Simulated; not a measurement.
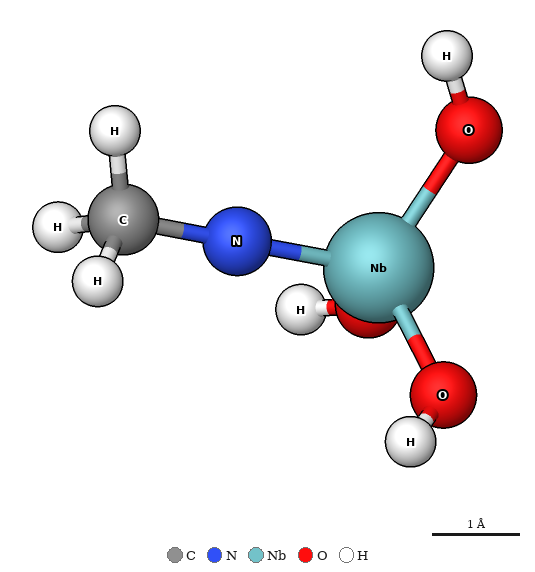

This is the input geometry for a relaxation of CH6NNbO3. Style: ball-and-stick. Shown at a tilt.

The start comes from PBE-D4/def2-SVP.

The calculation used RKS PBE0-D4/def2-TZVP.

Input file:
```yaml
crystal:
  periodic: [false, false, false]
  atoms:
    - {symbol: C, position_ang: [-0.333128, -1.939282, 0.599861]}
    - {symbol: N, position_ang: [-0.089725, -0.600287, 0.185811]}
    - {symbol: Nb, position_ang: [0.199450, 1.068274, -0.327983]}
    - {symbol: O, position_ang: [1.967545, 1.183794, -1.074828]}
    - {symbol: O, position_ang: [-1.121848, 1.526498, -1.647739]}
    - {symbol: O, position_ang: [0.038811, 2.210084, 1.210853]}
    - {symbol: H, position_ang: [0.532298, -2.605508, 0.378077]}
    - {symbol: H, position_ang: [-1.221446, -2.374927, 0.086701]}
    - {symbol: H, position_ang: [-0.524126, -2.004551, 1.696009]}
    - {symbol: H, position_ang: [2.647465, 0.500215, -1.193572]}
    - {symbol: H, position_ang: [-1.847093, 0.992658, -2.012274]}
    - {symbol: H, position_ang: [-0.171103, 1.987832, 2.132982]}
basis:
  gaussian: {orbitals: def2-TZVP}
hamiltonian: {xc: pbe0, dispersion: d4}
relax: {f_tol: 0.005, max_steps: 150}
```

Launched with:
```bash
dft run in.yaml --threads 4 --pin off --events-out ev --progress --plain --max-ram 11315MiB
```

Question: What does the optimiser find from here?

Answer: After 4 geometry steps the energy has fallen by 5.29 kJ/mol. The largest force component goes from 0.76 to 0.0035 eV/Å. The atom that moves furthest after the best rigid fit is H10 (0.047 Å). Largest moves by element: H 0.047 Å, O 0.029 Å, Nb 0.016 Å, C 0.012 Å, N 0.010 Å. Among the contacts that change: N2–Nb3 1.770 → 1.748 Å, C1–H7 1.114 → 1.096 Å, O4–H10 0.971 → 0.957 Å, Nb3–O4 1.923 → 1.911 Å. The run took 15 s on 4 threads of Intel Xeon 6975P-C (shared host).

Step by step:

| step | E − E(0), kJ/mol | largest force component, eV/Å |
| --- | --- | --- |
| 0 | 0.00 | 0.7572 |
| 1 | -5.00 | 0.2315 |
| 2 | -5.28 | 0.0581 |
| 3 | -5.29 | 0.0300 |
| 4 | -5.29 | 0.0035 |

Final geometry:

```xyz
12

C    -0.3281   -1.9293    0.5961
N    -0.0945   -0.5922    0.1838
Nb    0.1911    1.0557   -0.3241
O     1.9495    1.1643   -1.0643
O    -1.1180    1.5168   -1.6375
O     0.0363    2.1930    1.2037
H     0.5344   -2.5683    0.3745
H    -1.1989   -2.3547    0.0843
H    -0.5154   -1.9838    1.6746
H     2.6114    0.4817   -1.1705
H    -1.8304    0.9911   -2.0000
H    -0.1603    1.9705    2.1131
```
